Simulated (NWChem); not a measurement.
Energy and gradient calculation of C$_{2}$H$_{5}$Sn

- system: C$_{2}$H$_{5}$Sn, multiplicity 2
- method: B3LYP/STO-3G, UKS (NWChem 7.3.0)

The geometry comes from this level: PBE0-D4/def2-TZVP.

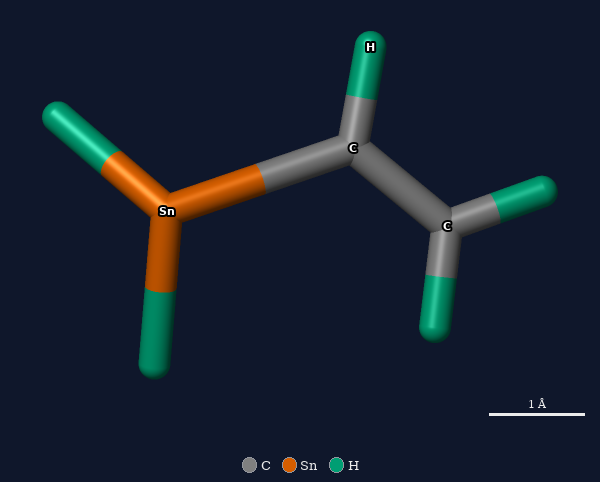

The structure as given in the input (stick view, seen on its broad side). Sticks mark near contacts.

### Key numbers

- outcome: converged
- total energy: −6043.516791 hartree
- basis functions: 42
- largest force: 2.135 eV/Å
- ⟨S²⟩: 0.754
- dipole moment: 0.89 D
- hardware: 1 thread of AMD EPYC (Zen 3), 16 GiB of memory available, shared host
- wall time: 39 s
- peak memory: 0.14 GiB

### The input
```python
from ase.io import read
from ase.calculators.nwchem import NWChem

atoms = read('c2h5sn.xyz')

calc = NWChem(
    label='c2h5sn',
    theory='dft',
    memory='2200 mb',
    basis='STO-3G',
    basispar='spherical bse',
    dft={'xc': 'b3lyp', 'mult': '2', 'grid': 'xfine', 'convergence': 'energy 1e-08', 'iterations': '100', 'mulliken': None},
)
atoms.calc = calc

forces = atoms.get_forces()
e = atoms.get_potential_energy()
print(f"E = {e:.6f} eV")
print("forces (eV/A):")
for s, f in zip(atoms.symbols, forces):
    print(f"{s:2s} {f[0]:10.5f} {f[1]:10.5f} {f[2]:10.5f}")
```

### File c2h5sn.xyz
```
8
C2H5Sn
C     -0.617000     1.072000    -0.685400
C     -0.218300     0.507100     0.450900
Sn     1.173900    -1.097300     0.511500
H     -0.274100     0.728200    -1.657400
H     -1.317200     1.904500    -0.696900
H     -0.584000     0.903300     1.395500
H      1.230900    -1.808900    -1.053700
H      0.697900    -2.266000     1.679800
```

### File c2h5sn.nwi
```
title "c2h5sn"

permanent_dir c2h5sn

scratch_dir c2h5sn

start c2h5sn

geometry units angstrom nocenter noautosym noautoz
  C  -6.1699999999999999e-01 1.0720000000000001e+00 -6.8540000000000001e-01
  C  -2.1829999999999999e-01 5.0710000000000000e-01 4.5090000000000002e-01
  Sn 1.1738999999999999e+00 -1.0972999999999999e+00 5.1149999999999995e-01
  H  -2.7410000000000001e-01 7.2819999999999996e-01 -1.6574000000000000e+00
  H  -1.3171999999999999e+00 1.9045000000000001e+00 -6.9689999999999996e-01
  H  -5.8399999999999996e-01 9.0329999999999999e-01 1.3955000000000000e+00
  H  1.2309000000000001e+00 -1.8089000000000000e+00 -1.0537000000000001e+00
  H  6.9789999999999996e-01 -2.2660000000000000e+00 1.6798000000000000e+00
end

memory 2200 mb

basis spherical bse noprint
   * library STO-3G
end

dft
  xc b3lyp
  mult 2
  grid xfine
  convergence energy 1e-08
  iterations 100
  mulliken
end

task dft gradient
```

Launched with:
```bash
export ASE_NWCHEM_COMMAND="nwchem PREFIX.nwi > PREFIX.nwo"
python run.py
```

### Log
```
E = -164452.468352 eV
forces (eV/A):
C    -0.25017    0.30252   -0.01270
C     1.36042   -1.62519    0.25747
Sn   -0.81360   -0.76300   -0.27279
H     0.08305   -0.06397   -0.46372
H    -0.31213    0.38325   -0.16172
H    -0.32463    0.33301    0.34730
H    -0.07739    0.52209    1.23202
H     0.33445    0.91130   -0.92591
```
